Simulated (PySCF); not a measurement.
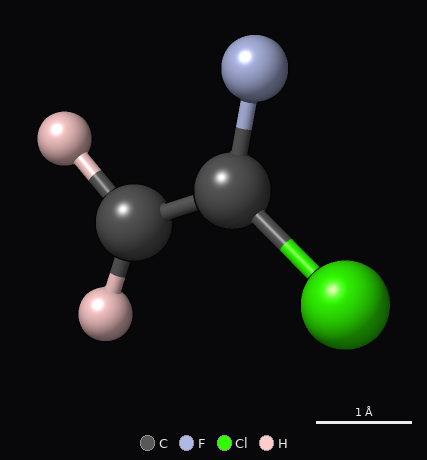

C2H2ClF, before the relaxation. The picture is a ball-and-stick view, seen at a tilt.

The start comes from MMFF94s. Its atoms were then displaced at random by about 0.03 Å.

Theory: PySCF, PBE0-D3(BJ)/def2-SVP geometry optimisation, gas phase.

```xyz
6

C    -0.6776   -0.1196   -0.0316
C     0.5655    0.1009    0.0349
F     1.0263    1.3524    0.1440
Cl    1.7506   -1.2243   -0.0194
H    -1.1995   -1.0422   -0.1800
H    -1.4021    0.8368   -0.0171
```

Predict the outcome.

After 6 geometry steps the energy has fallen by 0.469 eV. F3 moves most after the best rigid fit: 0.11 Å. Largest moves by element: F 0.11 Å, C 0.09 Å, Cl 0.08 Å, H 0.05 Å. Some distances before and after: C1–H6 1.200 → 1.090 Å, C1–C2 1.264 → 1.327 Å, C2–Cl4 1.779 → 1.718 Å, C2–F3 1.338 → 1.318 Å. Among the angles between lasting bonds that change: C2–C1–H5 129.6° → 120.3°, H5–C1–H6 113.2° → 120.4°, F3–C2–Cl4 118.0° → 112.0°.

The structure at the end:

```xyz
6

C    -0.7548   -0.0700   -0.0560
C     0.5578    0.1067    0.0283
F     1.1178    1.2933    0.1578
Cl    1.7244   -1.1532   -0.0183
H    -1.1684   -1.0710   -0.1595
H    -1.4136    0.7982   -0.0215
```

The end point in the same view:

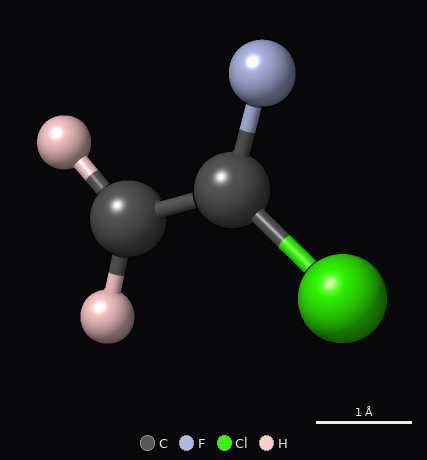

Timing: the PBE0-D3(BJ)/def2-SVP geometry optimisation behind this (6 atoms in its input) took 12 s (wall time) on one thread of Intel Xeon Platinum 8259CL, with a peak memory of 0.3 GiB. The host was shared, so the time is rough.
